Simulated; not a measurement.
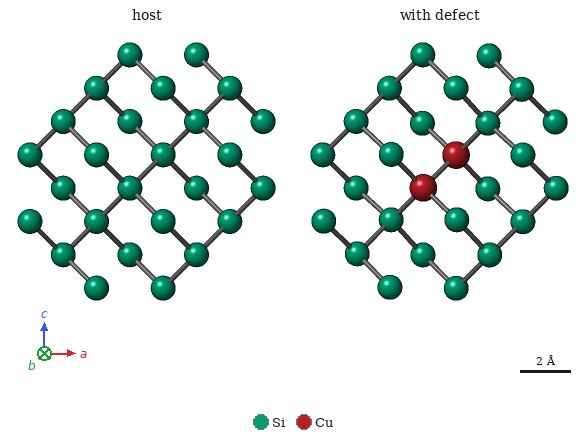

Left: perfect Si. Right: the same region with a pair of point defects, after relaxing the atoms in a supercell of 64 sites. A ball-and-stick model of the atoms within 6.0 Å of one point, in a slice 5.0 Å thick across the line of sight, seen along the b axis.

All numbers below come from an electronic-structure code, DFT, PBEsol, PAW, plane waves. (plane-wave cutoff 420 eV; k-point mesh 1 × 1 × 1; mesh shifted by (0.25, 0.25, 0.25); no spin polarisation) Fermi-Dirac smearing of 0.01 eV. The axes drawn are those of the host's conventional cell.

> What kind of defect was made?

Two silicon atoms are replaced by copper, the two sites 2.4 Å apart.

The charge state of the cell is 0.

> What does the relaxation do around it?

One site: in the host the Si atom has 4 Si at 2.35 Å; the Cu atom ends with 3 Si at 2.29 to 2.30 Å, 1 Cu at 2.31 Å. The other site: in the host the Si atom has 4 Si at 2.35 Å; the Cu atom ends with 3 Si at 2.29 Å, 1 Cu at 2.31 Å. Of the host's atoms, a silicon atom moves furthest from its site, by 0.10 Å.

Run time: a run of the PBEsol relaxation behind this (64 atoms in its input) took 41 s (wall time) on 7 threads of Arm Neoverse V2. Launch command: `dft run in.yaml --threads 7 --pin off --max-ram 13300MiB --runs-dir r --events-out ev --progress --plain`. The machine was shared with other jobs. The program was a development build.
